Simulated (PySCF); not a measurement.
C4H16N2Si2

| atom | x (Å) | y (Å) | z (Å) |
| --- | --- | --- | --- |
| C | 4.4931 | 0.2925 | 0.1941 |
| Si | 3.0907 | -0.4793 | -0.8218 |
| N | 1.6085 | -0.0772 | -0.0403 |
| Si | 0.0288 | -0.5509 | -0.5646 |
| N | -1.0078 | 0.2364 | 0.5567 |
| C | -2.4498 | 0.3028 | 0.4542 |
| C | -3.0225 | -1.0490 | 0.0534 |
| C | -2.9002 | 1.3811 | -0.5353 |
| H | 5.4557 | 0.0726 | -0.2557 |
| H | 4.3964 | 1.3730 | 0.2520 |
| H | 4.5144 | -0.0934 | 1.2094 |
| H | 3.2800 | -1.9359 | -0.9137 |
| H | 3.0460 | 0.0854 | -2.1737 |
| H | 1.6791 | 0.1639 | 0.9351 |
| H | -0.1805 | -1.9984 | -0.4487 |
| H | -0.0554 | -0.1532 | -1.9773 |
| H | -0.6431 | 1.0955 | 0.9449 |
| H | -2.8374 | 0.5613 | 1.4518 |
| H | -2.6479 | -1.8253 | 0.7139 |
| H | -4.1081 | -1.0265 | 0.1125 |
| H | -2.7292 | -1.2898 | -0.9645 |
| H | -2.5031 | 2.3525 | -0.2496 |
| H | -2.5344 | 1.1367 | -1.5293 |
| H | -3.9851 | 1.4448 | -0.5625 |

Geometry: GFN2-xTB.

Theory: PySCF, PBE0/pcSseg-1, SCF density, gas phase, non-relativistic.

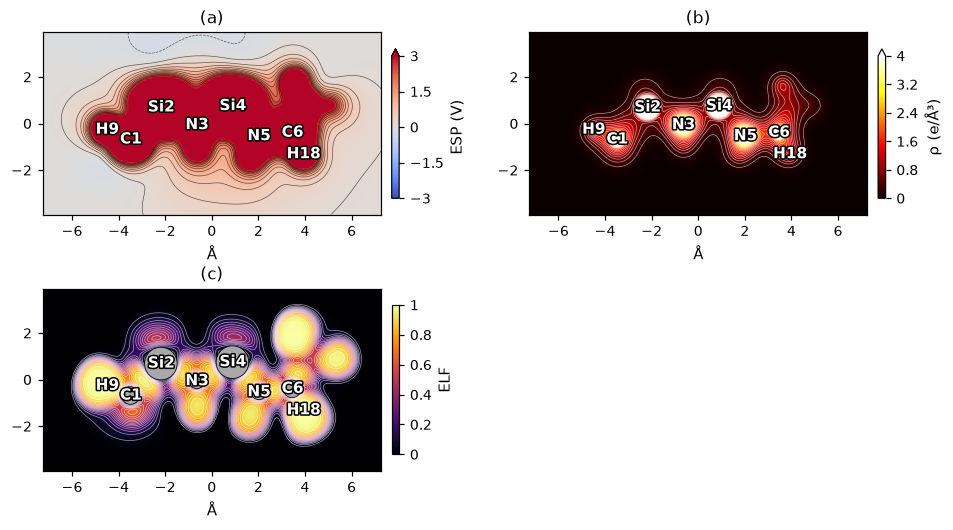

Figure 1. (a) molecular electrostatic potential; (b) total electron density; (c) electron localisation function on the plane of atoms N3, Si4 and N5. Grey discs cover the atomic cores in the ELF map.

What do the fields say about this system?

The section cuts through C, Si, N and H sites. C–N (1.45 Å): the density is about 1.9 e/Å³ at the midpoint; the ELF peaks at about 0.95 between the atoms; a covalent bond. Si–N (1.72 Å): ρ is about 1.1 e/Å³ halfway; the ELF peaks at about 0.90 between the atoms, as expected for a polar covalent bond. C–Si (1.90 Å): the density is about 0.93 e/Å³ at the midpoint; the ELF peaks at about 0.95 between the atoms, as expected for a covalent bond. C–H (1.09 Å): ρ is about 1.9 e/Å³ halfway; the ELF climbs to about 1 towards the hydrogen, as it does in any bond to H; an ordinary covalent bond to hydrogen. The potential has no marked negative region in this plane.

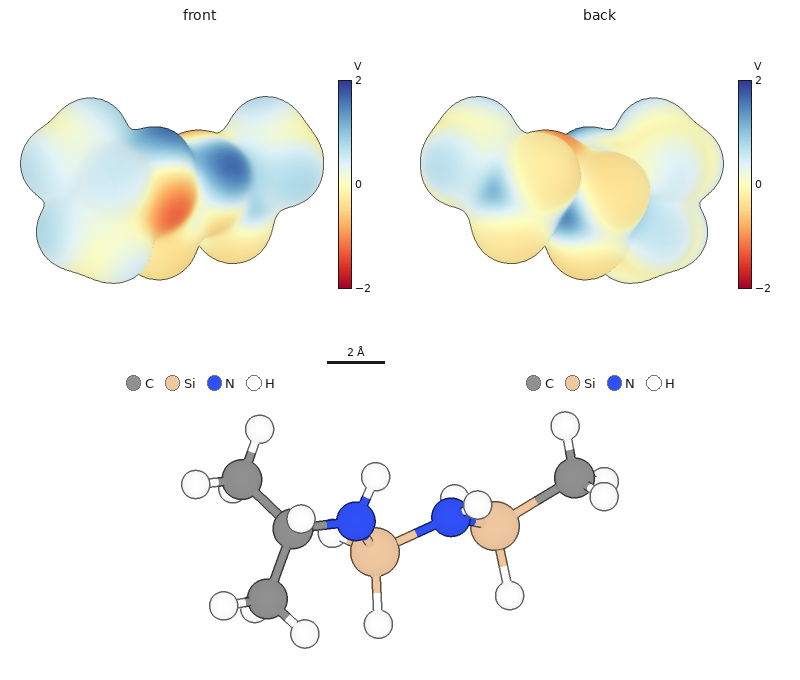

Figure 2. The electrostatic potential painted on the density surface at 0.002 e/bohr³, seen from the front and from behind; the colour scale runs from red (negative) to blue (positive). The bare structure is drawn below in the same view.

Which sites attract a positive test charge, and which a negative one?

A positive charge is drawn to the negative regions and a negative charge to the positive ones. The most negative region (about −1.1 V) lies over N5, the most positive (about +1.6 V) over H14 and H17. N5 is a likely acceptor of a hydrogen bond.

How polar is the molecule by this calculation?

Its dipole moment is 1.76 D.

The PBE0/pcSseg-1 NMR shielding run behind this (24 atoms in its input) needed 1.8 min of wall time on one thread of Arm Neoverse N1, with a peak memory of 1.1 GiB. The host was shared, so the time is rough.
